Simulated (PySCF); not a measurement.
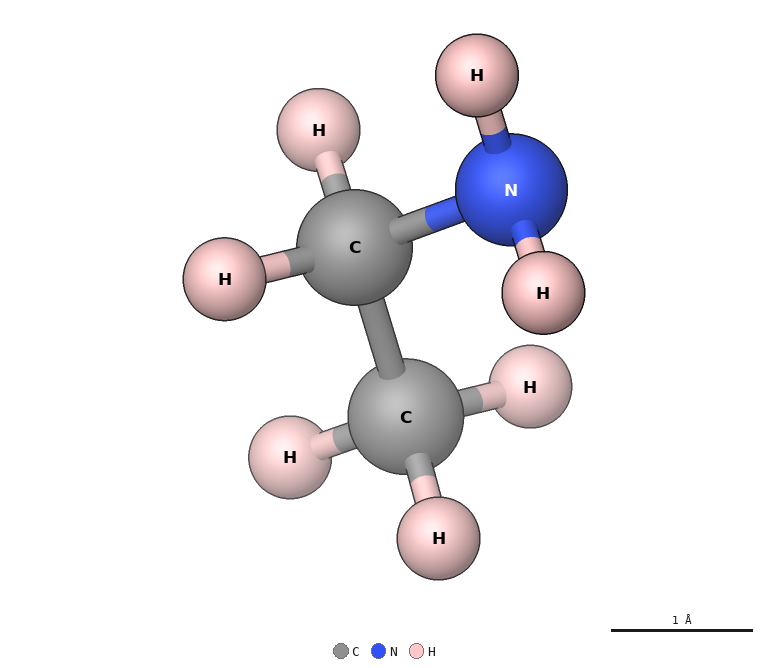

Distant atoms are faded towards the background colour. The computed structure is the end point of a PBE0-D3(BJ)/def2-SVP optimisation. No frequency run is at hand to confirm it as a minimum. Masses are those of the most abundant isotopes; constants are for the rigid equilibrium geometry.

**Classify the rotor and give the rotational constants (GHz).**

An asymmetric top (C1): A = 32.9, B = 8.99, C = 7.89 GHz. Ray's parameter κ is −0.91, close to the prolate limit.

Cost: the PBE0-D3(BJ)/def2-SVP geometry optimisation behind this (10 atoms in its input) needed 6.4 s (wall time) on one thread (processor not recorded).
